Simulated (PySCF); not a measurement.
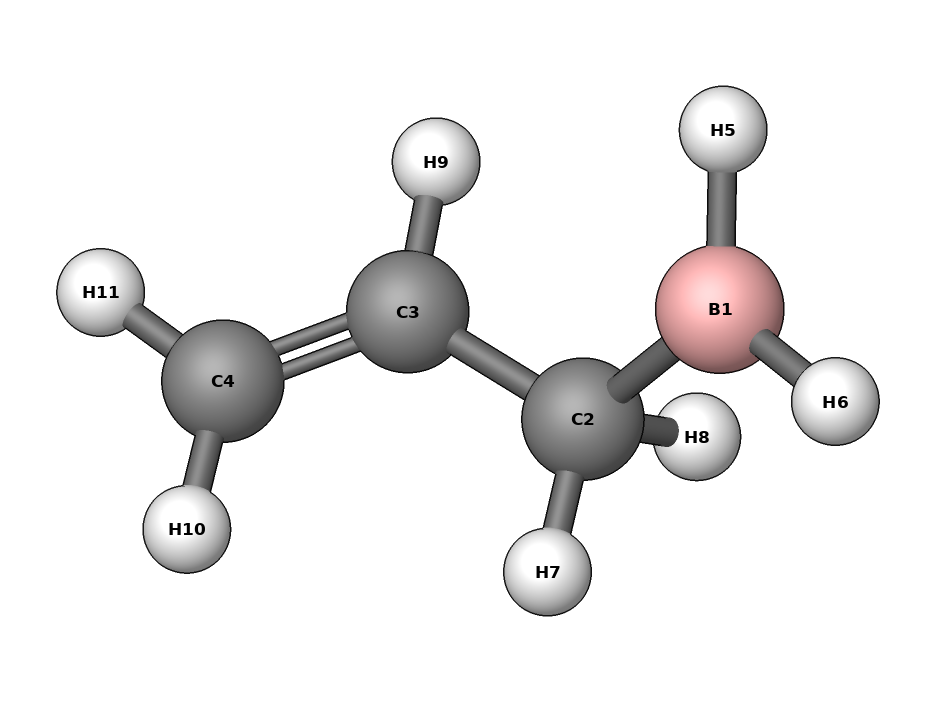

The questions are on isotropic NMR shieldings of the C atoms. The geometry was computed by an optimisation with PBE0-D3(BJ)/def2-SVP. No frequency run is at hand to confirm it as a minimum. Level of theory: GIAO PBE0/pcSseg-1 NMR shielding, non-relativistic, IEF-PCM cyclohexane (PySCF 2.14.0).

Give the isotropic NMR shieldings of the C atoms atom by atom.

```tsv
atom	σ (ppm)
C2	136.6
C3	37.4
C4	64.8
```

Time and hardware: the PBE0/pcSseg-1 NMR shielding run behind this (11 atoms in its input) took 4.8 s of wall time on one thread (processor not recorded).
